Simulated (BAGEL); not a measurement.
# HF/3-21G (density fitting with cc-pvqz-jkfit) run of Ge2H6 (digermane)

What is the vertical singlet–triplet gap of Ge2H6 (digermane) at HF/3-21G (density fitting with cc-pvqz-jkfit)? 

Program for the calculation: BAGEL 1.2.2.

1 further run of the same task is left out (set aside as unsound or not needed).

### Step 1. The system as given

Ge2H6 has 8 atoms, charge 0, and is taken as a singlet. SMILES: `[GeH3][GeH3]`. The coordinates come from a PBE0-D4/def2-TZVP relaxation.

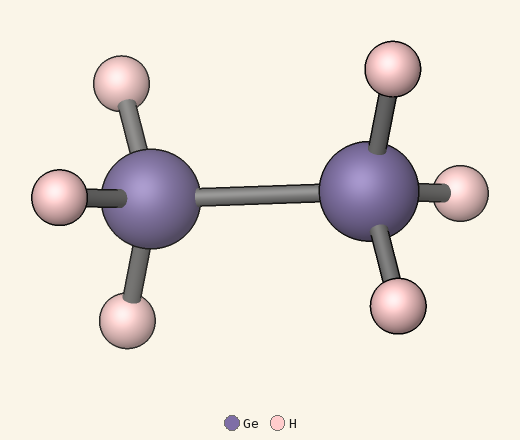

The structure, seen from a chosen angle (germanium purple, hydrogen pink).

### Step 2. The energy at HF/3-21G (density fitting with cc-pvqz-jkfit)

The input, calc.json:

```json
{ "bagel": [

{
  "title": "molecule",
  "basis": "3-21g",
  "df_basis": "cc-pvqz-jkfit",
  "angstrom": "true",
  "geometry": [
    { "atom": "Ge", "xyz": [      -0.569150,       0.281910,      -1.029950 ] },
    { "atom": "Ge", "xyz": [       0.569150,      -0.281910,       1.029950 ] },
    { "atom": "H", "xyz": [      -0.360530,      -0.825230,      -2.075830 ] },
    { "atom": "H", "xyz": [      -2.077470,       0.442320,      -0.780090 ] },
    { "atom": "H", "xyz": [      -0.023210,       1.601970,      -1.597890 ] },
    { "atom": "H", "xyz": [       0.367430,       0.829100,       2.073090 ] },
    { "atom": "H", "xyz": [       2.076310,      -0.450460,       0.778490 ] },
    { "atom": "H", "xyz": [       0.017470,      -1.597700,       1.602230 ] }
  ]
},

{ "title": "hf" },

{ "title": "print", "file": "orbitals.molden", "orbitals": "true" }

]}
```

Command:

```console
$ BAGEL_NUM_THREADS=1 BAGEL calc.json > calc.out
```

The program printed:

```text
* using 1 threads per process

  ===============================================================
  ===============================================================

  *** Geometry ***

  { "atom" : "Ge", "xyz" : [     -1.075538,      0.532733,     -1.946323 ] },
  { "atom" : "Ge", "xyz" : [      1.075538,     -0.532733,      1.946323 ] },
  { "atom" : "H", "xyz" : [     -0.681303,     -1.559459,     -3.922750 ] },
  { "atom" : "H", "xyz" : [     -3.925849,      0.835864,     -1.474156 ] },
  { "atom" : "H", "xyz" : [     -0.043861,      3.027285,     -3.019574 ] },
  { "atom" : "H", "xyz" : [      0.694342,      1.566772,      3.917572 ] },
  { "atom" : "H", "xyz" : [      3.923657,     -0.851246,      1.471133 ] },
  { "atom" : "H", "xyz" : [      0.033014,     -3.019215,      3.027776 ] },

  Number of auxiliary basis functions:      742

  Since a DF basis is specified, we compute 2- and 3-index integrals:
    o Being stored without compression. Storage requirement is 0.019 GB

  Number of basis functions:       56
  Number of electrons      :       70

    * METHOD: MOLECULE                             0.52

  *** RHF ***

  === Nuclear Repulsion ===
   323.3739402765

      * DIIS with orbital gradients will be used.

  === RHF iteration (3-21g) ===
      0      -4134.08592107          0.00573061           0.13
      1      -4134.10906445          0.00151468           0.11
      2      -4134.11037977          0.00015080           0.11
      3      -4134.11040530          0.00002122           0.11
      4      -4134.11040600          0.00000212           0.11
      5      -4134.11040601          0.00000024           0.11
      6      -4134.11040601          0.00000003           0.11
      7      -4134.11040601          0.00000000           0.12
    * SCF iteration converged.

    * Permanent dipole moment:
           (   -0.000003,     0.000004,     0.000003) a.u.

    * METHOD: HF                                   1.14

    * METHOD: PRINT                                0.02

  ===============================================================
```

Wall time 2.1 s (1 thread of AMD EPYC 7R43 (Zen 3), shared host); peak memory 0.13 GiB.

### Step 3. The triplet at the same level

The input, job.json:

```json
{ "bagel": [

{
  "title": "molecule",
  "basis": "3-21g",
  "df_basis": "cc-pvqz-jkfit",
  "angstrom": "true",
  "geometry": [
    { "atom": "Ge", "xyz": [      -0.569150,       0.281910,      -1.029950 ] },
    { "atom": "Ge", "xyz": [       0.569150,      -0.281910,       1.029950 ] },
    { "atom": "H", "xyz": [      -0.360530,      -0.825230,      -2.075830 ] },
    { "atom": "H", "xyz": [      -2.077470,       0.442320,      -0.780090 ] },
    { "atom": "H", "xyz": [      -0.023210,       1.601970,      -1.597890 ] },
    { "atom": "H", "xyz": [       0.367430,       0.829100,       2.073090 ] },
    { "atom": "H", "xyz": [       2.076310,      -0.450460,       0.778490 ] },
    { "atom": "H", "xyz": [       0.017470,      -1.597700,       1.602230 ] }
  ]
},

{
  "title": "uhf",
  "nopen": 2
},

{
  "title": "print",
  "file": "orbitals.molden",
  "orbitals": "true"
}

]}
```

Command:

```console
$ BAGEL_NUM_THREADS=1 BAGEL job.json > job.out
```

The program printed:

```text
* using 1 threads per process

  ===============================================================
  ===============================================================

  *** Geometry ***

  { "atom" : "Ge", "xyz" : [     -1.075538,      0.532733,     -1.946323 ] },
  { "atom" : "Ge", "xyz" : [      1.075538,     -0.532733,      1.946323 ] },
  { "atom" : "H", "xyz" : [     -0.681303,     -1.559459,     -3.922750 ] },
  { "atom" : "H", "xyz" : [     -3.925849,      0.835864,     -1.474156 ] },
  { "atom" : "H", "xyz" : [     -0.043861,      3.027285,     -3.019574 ] },
  { "atom" : "H", "xyz" : [      0.694342,      1.566772,      3.917572 ] },
  { "atom" : "H", "xyz" : [      3.923657,     -0.851246,      1.471133 ] },
  { "atom" : "H", "xyz" : [      0.033014,     -3.019215,      3.027776 ] },

  Number of auxiliary basis functions:      742

  Since a DF basis is specified, we compute 2- and 3-index integrals:
    o Being stored without compression. Storage requirement is 0.019 GB

  Number of basis functions:       56
  Number of electrons      :       70

    * METHOD: MOLECULE                             0.54

  *** Open-shell HF ***

  === Nuclear Repulsion ===
   323.3739402765

      * DIIS with orbital gradients will be used.

  === UHF iteration (3-21g) ===
      0      -4133.80529007          0.01227640           0.26
      1      -4133.84487255          0.00491156           0.24
      2      -4133.84884673          0.00135919           0.25
      3      -4133.84969917          0.00073055           0.24
      4      -4133.84992718          0.00017802           0.28
      5      -4133.84998543          0.00003363           0.25
      6      -4133.84999923          0.00001174           0.25
      7      -4133.85000242          0.00000494           0.24
      8      -4133.85000272          0.00000149           0.24
      9      -4133.85000274          0.00000038           0.24
     10      -4133.85000274          0.00000009           0.26
     11      -4133.85000274          0.00000002           0.24
     12      -4133.85000274          0.00000001           0.24
     13      -4133.85000274          0.00000001           0.25
    * SCF iteration converged.

    * S^2 (UHF) is 2.0081

    * Permanent dipole moment:
           (   -0.000005,     0.000005,     0.000003) a.u.

    * METHOD: UHF                                  3.73

    * METHOD: PRINT                                0.01

  ===============================================================
```

Wall time 4.8 s (1 thread of AMD EPYC 7R43 (Zen 3), shared host); peak memory 0.13 GiB.

### Step 4. What came out

At HF/3-21G (density fitting with cc-pvqz-jkfit):

| quantity | value |
| --- | --- |
| singlet: total energy | -4134.11041 Eh |
| singlet: dipole moment | 0.00 D |
| singlet: HOMO energy | -10.61 eV |
| singlet: LUMO energy | 3.73 eV |
| singlet: HOMO–LUMO gap | 14.34 eV |
| triplet: total energy | -4133.85000 Eh |
| triplet: dipole moment | 0.00 D |
| triplet: ⟨S²⟩ | 2.008 |
| vertical energy of the triplet above the singlet | 7.086 eV |

In words: At this shape the triplet lies 7.09 eV (163 kcal/mol) above the singlet.
